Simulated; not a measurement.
## Run report: Mg12ClO12, molecular dynamics (part 2 of 5)

Mg12ClO12 (slab, 25 atoms in the cell); DFT PBE-D3(BJ), scalar-relativistic, plane waves, PAW, PAW set soft_1, spin-polarised; cutoff 420 eV, 2×2×1 k-mesh, Fermi–Dirac smearing of 0.02 eV, collinear spins. The structure derives from an entry of the Crystallography Open Database. The input holds or restrains some coordinates. It belongs to a series of runs on one base structure; here: dynamics from the start.

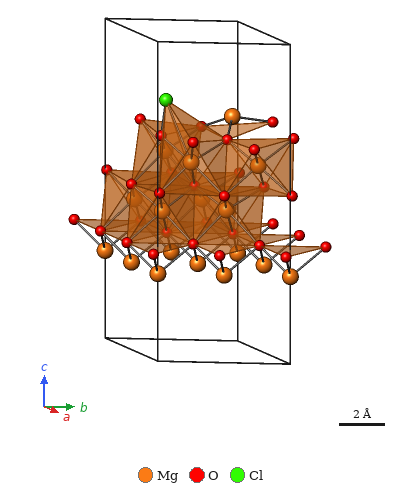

Figure 1. The geometry at step 48 of the log (polyhedral view of the cell of the calculation, with the vacuum cut short, seen slightly off an axis; polyhedra are completed across the faces of the cell).

## The program's output, continued
```
md step    17: t =    17.00 fs  T =   128.3 K  F+E_penalty+E_count = -30996.00017921 eV  E_kin = 0.281857 eV  conserved = -30995.71900495 eV  (14 SCF iters)
md step    18: t =    18.00 fs  T =   136.1 K  F+E_penalty+E_count = -30996.01747834 eV  E_kin = 0.299137 eV  conserved = -30995.71912874 eV  (14 SCF iters)
md step    19: t =    19.00 fs  T =   148.2 K  F+E_penalty+E_count = -30996.04402374 eV  E_kin = 0.325664 eV  conserved = -30995.71927203 eV  (14 SCF iters)
md step    20: t =    20.00 fs  T =   163.4 K  F+E_penalty+E_count = -30996.07750789 eV  E_kin = 0.359145 eV  conserved = -30995.71942448 eV  (14 SCF iters)
md step    21: t =    21.00 fs  T =   180.7 K  F+E_penalty+E_count = -30996.11546272 eV  E_kin = 0.397125 eV  conserved = -30995.71957623 eV  (14 SCF iters)
md step    22: t =    22.00 fs  T =   198.9 K  F+E_penalty+E_count = -30996.15541494 eV  E_kin = 0.437144 eV  conserved = -30995.71971900 eV  (12 SCF iters)
md step    23: t =    23.00 fs  T =   217.0 K  F+E_penalty+E_count = -30996.19502452 eV  E_kin = 0.476869 eV  conserved = -30995.71984600 eV  (14 SCF iters)
md step    24: t =    24.00 fs  T =   234.0 K  F+E_penalty+E_count = -30996.23219814 eV  E_kin = 0.514215 eV  conserved = -30995.71995134 eV  (13 SCF iters)
md step    25: t =    25.00 fs  T =   249.1 K  F+E_penalty+E_count = -30996.26517499 eV  E_kin = 0.547423 eV  conserved = -30995.72003157 eV  (14 SCF iters)
md step    26: t =    26.00 fs  T =   261.7 K  F+E_penalty+E_count = -30996.29258186 eV  E_kin = 0.575120 eV  conserved = -30995.72008526 eV  (14 SCF iters)
md step    27: t =    27.00 fs  T =   271.4 K  F+E_penalty+E_count = -30996.31346138 eV  E_kin = 0.596344 eV  conserved = -30995.72011315 eV  (14 SCF iters)
md step    28: t =    28.00 fs  T =   277.8 K  F+E_penalty+E_count = -30996.32727461 eV  E_kin = 0.610551 eV  conserved = -30995.72011715 eV  (14 SCF iters)
md step    29: t =    29.00 fs  T =   281.1 K  F+E_penalty+E_count = -30996.33388334 eV  E_kin = 0.617597 eV  conserved = -30995.72009881 eV  (15 SCF iters)
md step    30: t =    30.00 fs  T =   281.1 K  F+E_penalty+E_count = -30996.33351543 eV  E_kin = 0.617702 eV  conserved = -30995.72006119 eV  (14 SCF iters)
md step    31: t =    31.00 fs  T =   278.2 K  F+E_penalty+E_count = -30996.32671770 eV  E_kin = 0.611405 eV  conserved = -30995.72000780 eV  (15 SCF iters)
md step    32: t =    32.00 fs  T =   272.8 K  F+E_penalty+E_count = -30996.31430050 eV  E_kin = 0.599507 eV  conserved = -30995.71994235 eV  (13 SCF iters)
md step    33: t =    33.00 fs  T =   265.3 K  F+E_penalty+E_count = -30996.29727716 eV  E_kin = 0.583013 eV  conserved = -30995.71987015 eV  (11 SCF iters)
md step    34: t =    34.00 fs  T =   256.2 K  F+E_penalty+E_count = -30996.27680122 eV  E_kin = 0.563069 eV  conserved = -30995.71979452 eV  (11 SCF iters)
md step    35: t =    35.00 fs  T =   246.2 K  F+E_penalty+E_count = -30996.25410361 eV  E_kin = 0.540902 eV  conserved = -30995.71971796 eV  (11 SCF iters)
md step    36: t =    36.00 fs  T =   235.6 K  F+E_penalty+E_count = -30996.23043271 eV  E_kin = 0.517755 eV  conserved = -30995.71964288 eV  (12 SCF iters)
md step    37: t =    37.00 fs  T =   225.2 K  F+E_penalty+E_count = -30996.20699823 eV  E_kin = 0.494834 eV  conserved = -30995.71957270 eV  (12 SCF iters)
md step    38: t =    38.00 fs  T =   215.4 K  F+E_penalty+E_count = -30996.18492122 eV  E_kin = 0.473255 eV  conserved = -30995.71951153 eV  (12 SCF iters)
md step    39: t =    39.00 fs  T =   206.6 K  F+E_penalty+E_count = -30996.16519050 eV  E_kin = 0.454007 eV  conserved = -30995.71946154 eV  (12 SCF iters)
md step    40: t =    40.00 fs  T =   199.3 K  F+E_penalty+E_count = -30996.14862731 eV  E_kin = 0.437910 eV  conserved = -30995.71942434 eV  (12 SCF iters)
md step    41: t =    41.00 fs  T =   193.7 K  F+E_penalty+E_count = -30996.13585882 eV  E_kin = 0.425594 eV  conserved = -30995.71940110 eV  (12 SCF iters)
md step    42: t =    42.00 fs  T =   190.0 K  F+E_penalty+E_count = -30996.12730160 eV  E_kin = 0.417477 eV  conserved = -30995.71939313 eV  (13 SCF iters)
md step    43: t =    43.00 fs  T =   188.3 K  F+E_penalty+E_count = -30996.12315534 eV  E_kin = 0.413764 eV  conserved = -30995.71939979 eV  (13 SCF iters)
md step    44: t =    44.00 fs  T =   188.6 K  F+E_penalty+E_count = -30996.12340769 eV  E_kin = 0.414449 eV  conserved = -30995.71941787 eV  (12 SCF iters)
md step    45: t =    45.00 fs  T =   190.8 K  F+E_penalty+E_count = -30996.12785167 eV  E_kin = 0.419332 eV  conserved = -30995.71944602 eV  (13 SCF iters)
md step    46: t =    46.00 fs  T =   194.8 K  F+E_penalty+E_count = -30996.13611481 eV  E_kin = 0.428049 eV  conserved = -30995.71948147 eV  (12 SCF iters)
md step    47: t =    47.00 fs  T =   200.3 K  F+E_penalty+E_count = -30996.14769622 eV  E_kin = 0.440105 eV  conserved = -30995.71952094 eV  (12 SCF iters)
md step    48: t =    48.00 fs  T =   207.0 K  F+E_penalty+E_count = -30996.16200440 eV  E_kin = 0.454915 eV  conserved = -30995.71956299 eV  (12 SCF iters)
md step    49: t =    49.00 fs  T =   214.7 K  F+E_penalty+E_count = -30996.17839176 eV  E_kin = 0.471838 eV  conserved = -30995.71960578 eV  (12 SCF iters)
md step    50: t =    50.00 fs  T =   223.1 K  F+E_penalty+E_count = -30996.19618310 eV  E_kin = 0.490201 eV  conserved = -30995.71964793 eV  (12 SCF iters)
md step    51: t =    51.00 fs  T =   231.8 K  F+E_penalty+E_count = -30996.21469677 eV  E_kin = 0.509326 eV  conserved = -30995.71968852 eV  (12 SCF iters)
md step    52: t =    52.00 fs  T =   240.5 K  F+E_penalty+E_count = -30996.23325834 eV  E_kin = 0.528539 eV  conserved = -30995.71972962 eV  (14 SCF iters)
md step    53: t =    53.00 fs  T =   249.0 K  F+E_penalty+E_count = -30996.25120755 eV  E_kin = 0.547178 eV  conserved = -30995.71977124 eV  (14 SCF iters)
md step    54: t =    54.00 fs  T =   256.9 K  F+E_penalty+E_count = -30996.26790414 eV  E_kin = 0.564605 eV  conserved = -30995.71981173 eV  (14 SCF iters)
md step    55: t =    55.00 fs  T =   264.0 K  F+E_penalty+E_count = -30996.28273330 eV  E_kin = 0.580204 eV  conserved = -30995.71985089 eV  (15 SCF iters)
md step    56: t =    56.00 fs  T =   270.0 K  F+E_penalty+E_count = -30996.29511791 eV  E_kin = 0.593396 eV  conserved = -30995.71988682 eV  (16 SCF iters)
md step    57: t =    57.00 fs  T =   274.7 K  F+E_penalty+E_count = -30996.30453913 eV  E_kin = 0.603665 eV  conserved = -30995.71991453 eV  (15 SCF iters)
md step    58: t =    58.00 fs  T =   277.9 K  F+E_penalty+E_count = -30996.31056688 eV  E_kin = 0.610575 eV  conserved = -30995.71993461 eV  (16 SCF iters)
md step    59: t =    59.00 fs  T =   279.3 K  F+E_penalty+E_count = -30996.31289552 eV  E_kin = 0.613816 eV  conserved = -30995.71994645 eV  (16 SCF iters)
md step    60: t =    60.00 fs  T =   279.1 K  F+E_penalty+E_count = -30996.31138261 eV  E_kin = 0.613245 eV  conserved = -30995.71994503 eV  (16 SCF iters)
md step    61: t =    61.00 fs  T =   277.1 K  F+E_penalty+E_count = -30996.30608129 eV  E_kin = 0.608910 eV  conserved = -30995.71993016 eV  (14 SCF iters)
md step    62: t =    62.00 fs  T =   273.5 K  F+E_penalty+E_count = -30996.29726218 eV  E_kin = 0.601076 eV  conserved = -30995.71990153 eV  (14 SCF iters)
md step    63: t =    63.00 fs  T =   268.6 K  F+E_penalty+E_count = -30996.28541833 eV  E_kin = 0.590231 eV  conserved = -30995.71985895 eV  (14 SCF iters)
md step    64: t =    64.00 fs  T =   262.6 K  F+E_penalty+E_count = -30996.27125249 eV  E_kin = 0.577070 eV  conserved = -30995.71980480 eV  (14 SCF iters)
md step    65: t =    65.00 fs  T =   256.0 K  F+E_penalty+E_count = -30996.25564626 eV  E_kin = 0.562469 eV  conserved = -30995.71974223 eV  (14 SCF iters)
md step    66: t =    66.00 fs  T =   249.1 K  F+E_penalty+E_count = -30996.23961421 eV  E_kin = 0.547438 eV  conserved = -30995.71967450 eV  (14 SCF iters)
md step    67: t =    67.00 fs  T =   242.6 K  F+E_penalty+E_count = -30996.22424606 eV  E_kin = 0.533062 eV  conserved = -30995.71960459 eV  (13 SCF iters)
md step    68: t =    68.00 fs  T =   236.8 K  F+E_penalty+E_count = -30996.21064148 eV  E_kin = 0.520439 eV  conserved = -30995.71953674 eV  (13 SCF iters)
md step    69: t =    69.00 fs  T =   232.4 K  F+E_penalty+E_count = -30996.19984117 eV  E_kin = 0.510607 eV  conserved = -30995.71947654 eV  (12 SCF iters)
md step    70: t =    70.00 fs  T =   229.6 K  F+E_penalty+E_count = -30996.19275790 eV  E_kin = 0.504481 eV  conserved = -30995.71942827 eV  (12 SCF iters)
md step    71: t =    71.00 fs  T =   228.8 K  F+E_penalty+E_count = -30996.19011119 eV  E_kin = 0.502784 eV  conserved = -30995.71939543 eV  (12 SCF iters)
md step    72: t =    72.00 fs  T =   230.3 K  F+E_penalty+E_count = -30996.19237057 eV  E_kin = 0.505989 eV  conserved = -30995.71938193 eV  (13 SCF iters)
md step    73: t =    73.00 fs  T =   234.0 K  F+E_penalty+E_count = -30996.19971178 eV  E_kin = 0.514280 eV  conserved = -30995.71938916 eV  (13 SCF iters)
md step    74: t =    74.00 fs  T =   240.1 K  F+E_penalty+E_count = -30996.21199318 eV  E_kin = 0.527527 eV  conserved = -30995.71941625 eV  (13 SCF iters)
md step    75: t =    75.00 fs  T =   248.1 K  F+E_penalty+E_count = -30996.22875328 eV  E_kin = 0.545278 eV  conserved = -30995.71946186 eV  (13 SCF iters)
md step    76: t =    76.00 fs  T =   257.
[...]
SCF 131 converged in 13 iterations: F = -30996.154397 eV  dr2 = 1.31e-8
md step   130: t =   130.00 fs  T =   252.3 K  F+E_penalty+E_count = -30996.15439677 eV  E_kin = 0.554443 eV  conserved = -30995.71947684 eV  (13 SCF iters)
```

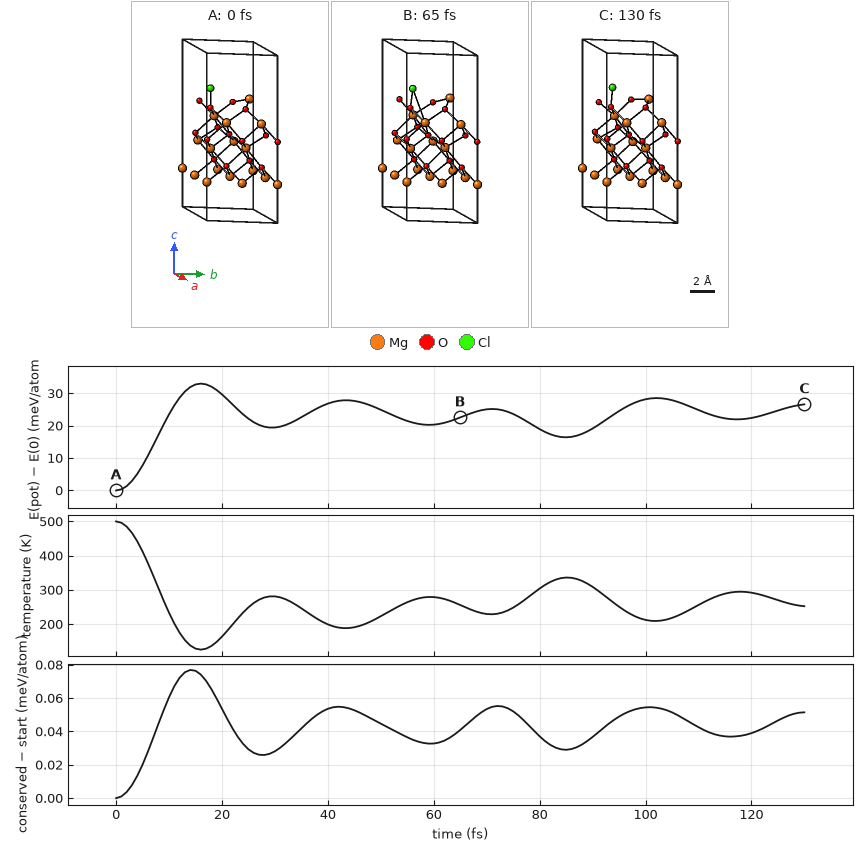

Figure 2. Frames of the molecular dynamics (ball-and-stick, simulation cell, with the vacuum cut short, seen slightly off an axis) above the curves, on which the letters mark them. The trajectory kept here has 131 frames over 130 fs. The temperature starts at 500 K, ranges from 126 to 500 K and averages 267 K over the second half. The potential energy ends 26.6 meV/atom above its first value. The conserved quantity stays within 0.077 meV/atom. With the common drift removed, the root-mean-square displacement is 0.10 Å, and O24 has moved furthest (0.24 Å).

```
SCF converged after 13 iterations
Magnetization: -2.5000 μB (98.2500 up, 100.7500 down)
Absolute magnetization: 2.6573 μB (∫|ρ↑−ρ↓|, with the PAW one-centre terms)
Spin contamination: 0.0125 ħ² per cell (⟨S²⟩ above its minimum at these occupations)
Per-site moments (μB) at R_I (Å): [(-0.00709478490190715, 0.876211919732712), (-0.015171405550397029, 0.876211919732712), (-0.002694292283170205, 0.876211919732712), (-0.043522015389014804, 0.876211919732712), (-0.0050319488378981776, 0.8762119197327127), (-0.04730784137634973, 0.8762119197327127), (-0.009479881856471004, 0.8762119197327122), (-0.03870933634847881, 0.8762119197327122), (1.75037684639269e-5, 0.8240091159014856), (-0.011135285059689653, 0.8068609411369186), (-0.001022772211385353, 0.8026397226943298), (-0.06933715367227641, 0.7873806463586163), (3.297815173704134e-6, 0.7722658310744461), (-0.025993406887839497, 0.7722658310744461), (9.956010626579502e-5, 0.7873806463586163), (-0.10216829178915246, 0.7885053314993069), (0.0017976646144397428, 0.7983323828301698), (-0.00787852802992382, 0.695751811519486), (-0.006049519775632552, 0.7741756421871381), (-0.5038296685336882, 0.7965417695449473), (0.0022933294702633636, 0.8360233685295981), (-0.5608964649493298, 0.7741756421871381), (0.0018454152267554022, 0.8214175893354925), (-0.40263520426817123, 0.776180378769407), (-0.009275121379486452, 0.695751811519486)]
Free energy (F): -30996.154397 eV
Harris-Foulkes:  -30996.154397 eV  (|F-HF|=3.89e-9)
Internal energy: -30996.145751 eV  (E = F + TS)
E sigma→0 (E₀):  -30996.150074 eV
Entropy (-TS):   -0.008646 eV (-0.346 meV/atom)
Fermi energy:    0.540189 eV
--- Per-component energies (eV) ---
  E_band       = -5199.783998
  E_kinetic    = 3042.259124
  E_local      = -144351.049247  (includes V_loc(G=0)·N_el)
  E_nonlocal   = 2998.724032
  E_hartree    = 67891.792640
  E_xc         = -1297.675415
  E_vxc        = -1639.908960  (∫ρ·V_xc dr)
  E_paw        = -6218.138702  (= ΣΔE_a)
  E_vpaw       = -1033.402838  (= ΣTr[D̂ρ^β])
  E_aug_tail   = 0.007230  (compensation charges beyond the density's cutoff)
  E_ewald      = 46942.891690
  E_disp       = -4.957103  (pairwise vdW)
  E_smearing   = -0.008646  (= −TS)
  E_closure    = 0.000000  (closes the sum)
  Σ components = -30996.154397   (vs F -30996.154397, Δ=0.00e0)
--- Forces (eV/Å), atoms counted from 1 ---
  atom   1  Mg     0.17858831    -0.00873982     1.65503663
  atom   2  O     -0.03423863     0.00647223    -1.35190073
  atom   3  Mg    -0.04608753    -0.10443785     1.71345899
  atom   4  O     -0.03250087    -0.10575174    -1.79804977
  atom   5  Mg    -0.18678091    -0.02325809     1.62660648
  atom   6  O     -0.04764330     0.14997201    -1.49768315
  atom   7  Mg     0.02347836     0.13689290     1.58284755
  atom   8  O     -0.14745337    -0.06163174    -1.54796497
  atom   9  Mg    -0.11585156     0.37682949    -0.13042440
  atom  10  O     -0.56505673    -0.10941756     0.63606806
  atom  11  Mg    -0.00789054    -0.86994410    -0.09304509
  atom  12  O     -1.83517188     0.04679963    -0.01997424
  atom  13  Mg    -0.40765615     1.24662976    -0.56928940
  atom  14  O      1.60816443    -0.79393499     1.28063711
  atom  15  Mg     0.02121436     0.36469951    -0.85603989
  atom  16  O      1.71905056    -0.26094440    -0.03878553
  atom  17  Mg    -0.18099356     0.08344841     0.18613361
  atom  18  O      0.01605392     0.04275206    -0.03565380
  atom  19  Mg     0.39538543    -0.41416539     0.28790861
  atom  20  O     -0.08154556    -0.03237271    -0.77004023
  atom  21  Mg     0.85854771     0.09955343     0.61310758
  atom  22  O     -0.75837691     0.48974262     0.00026744
  atom  23  Mg    -0.31179875    -0.39168921     0.02785418
  atom  24  O     -0.01777542     0.21916246    -0.53517508
  atom  25  Cl    -0.04363826    -0.08662875    -0.36584027
  max |Σ_I F_I| component: 5.97e-5 eV/Å
--- MD trajectory: 130 steps, t = 0.0 → 130.0 fs ---
  final state: T = 252.3 K   F+E_penalty+E_count = -30996.15439677 eV   E_kin = 0.554443 eV
  conserved energy: peak-to-peak 1.923e-3 eV (7.691e-5 eV/atom) over 130.0 fs
```

## Trajectory as extended XYZ (Å, eV, eV/Å), 32 of the 131 frames kept, from step=0 to step=130
```
25
Lattice="6.0080 0.0000 0.0000 3.0040 5.2031 0.0000 0.0000 0.0000 19.1319" Properties=species:S:1:pos:R:3:forces:R:3 step=0 time_fs=0.0 energy=-30996.81947 temperature=500.0
Mg    0.0000    0.0000    1.0000    0.1158  -0.0669   1.5450
O     4.5060    4.3359    2.2264   -0.0003  -0.0003  -1.2251
Mg    1.5020    2.6015    1.0000    0.0001  -0.0001   1.6887
O     3.0040    1.7344    2.2264    0.0312  -0.0180  -1.6989
Mg    3.0040    0.0000    1.0000   -0.1158  -0.0668   1.5450
O     7.5100    4.3359    2.2264   -0.0001   0.0358  -1.6991
Mg    4.5060    2.6015    1.0000   -0.0001   0.1336   1.5450
O     6.0080    1.7344    2.2264   -0.0316  -0.0182  -1.6987
Mg    5.9704    3.4902    3.6490   -0.0005   0.0001  -0.0010
O     7.5098    2.6014    4.6151   -0.0001   0.0000  -0.0134
Mg    4.5059    0.8671    3.5286    0.0001   0.0003  -0.0014
O     5.9443    0.0365    4.6285   -0.0012   0.0007   0.0007
Mg    3.0413    3.4902    3.6490    0.0007   0.0003  -0.0008
O     4.5059    2.5281    4.6286   -0.0001  -0.0016   0.0005
Mg    1.5019    0.8238    3.6491    0.0000  -0.0005  -0.0014
O     6.0714    5.2396    4.6285    0.0009   0.0006   0.0008
Mg    2.9878    1.7433    5.9552    0.0074  -0.0042   0.0057
O     4.5056    0.8668    7.0027   -0.0003   0.0006  -0.0050
Mg    4.5058    4.3353    7.4965   -0.0002   0.0010   0.0025
O     6.0938    3.4187    7.0026    0.0004   0.0000   0.0001
Mg    6.0236    1.7432    5.9553   -0.0068  -0.0042   0.0052
O     1.5017    0.9658    7.0022    0.0003   0.0001   0.0007
Mg    7.5097    4.3172    5.9552    0.0002   0.0082   0.0061
O     2.9177    3.4187    7.0026   -0.0003  -0.0004   0.0000
Cl    4.5053    0.8671    8.6749    0.0003  -0.0002  -0.0012
25
Lattice="6.0080 0.0000 0.0000 3.0040 5.2031 0.0000 0.0000 0.0000 19.1319" Properties=species:S:1:pos:R:3:forces:R:3 step=4 time_fs=4.0 energy=-30996.69176 temperature=442.0
Mg    0.0000    0.0000    1.0000    0.1106  -0.0700   1.5126
O     4.5060    4.3359    2.2264    0.0199  -0.0390  -1.2845
Mg    1.5020    2.6015    1.0000    0.0035   0.0139   1.6765
O     3.0040    1.7344    2.2264    0.0950  -0.0290  -1.7541
Mg    3.0040    0.0000    1.0000   -0.1113  -0.0817   1.4863
O     7.5100    4.3359    2.2264   -0.0374   0.0277  -1.6716
Mg    4.5060    2.6015    1.0000   -0.0076   0.1338   1.5034
O     6.0080    1.7344    2.2264   -0.1126   0.0122  -1.6651
Mg    5.9557    3.4830    3.6321    0.1500  -0.0838   0.2121
O     7.5362    2.5593    4.5978   -0.4357   0.5285   0.2164
Mg    4.4914    0.8521    3.5127    0.1229   0.2428   0.2997
O     5.9717    0.0129    4.6010   -0.5680   0.5147   0.3114
Mg    3.0388    3.5166    3.6543    0.0425  -0.4560  -0.1765
O     4.4900    2.5585    4.6645    0.2600  -0.4759  -0.3737
Mg    1.5116    0.8168    3.6455   -0.1107   0.0323  -0.1769
O     6.0411    5.2402    4.6202    0.5796  -0.1721   0.0613
Mg    2.9937    1.7559    5.9472   -0.3145  -0.3241   0.0939
O     4.4756    0.8655    6.9983    0.2505  -0.0521   0.0960
Mg    4.5113    4.3378    7.5026   -0.5147  -0.2099   0.1888
O     6.0526    3.4317    7.0023    0.7437  -0.3758  -0.3542
Mg    6.0297    1.7307    5.9621    0.0316   0.0538   0.0998
O     1.4914    0.9441    7.0577    0.0754   0.6794  -0.4401
Mg    7.5127    4.3197    5.9432   -0.2065  -0.1130   0.1481
O     2.9217    3.4072    6.9821   -0.0292   0.2724   0.1570
Cl    4.5191    0.8791    8.6763   -0.0371  -0.0295  -0.1665
```

The PBE-D3(BJ) dynamics run behind this (25 atoms in its input) took 29 min on 4 threads of Arm Neoverse V1, with a peak memory of 1.6 GiB. The command was `dft run input.yaml --threads 4 --pin off --max-ram 10240MiB --backend cpu --events-out ev --progress --plain --runs-dir out`. The host was shared with other jobs. The program was a development build.
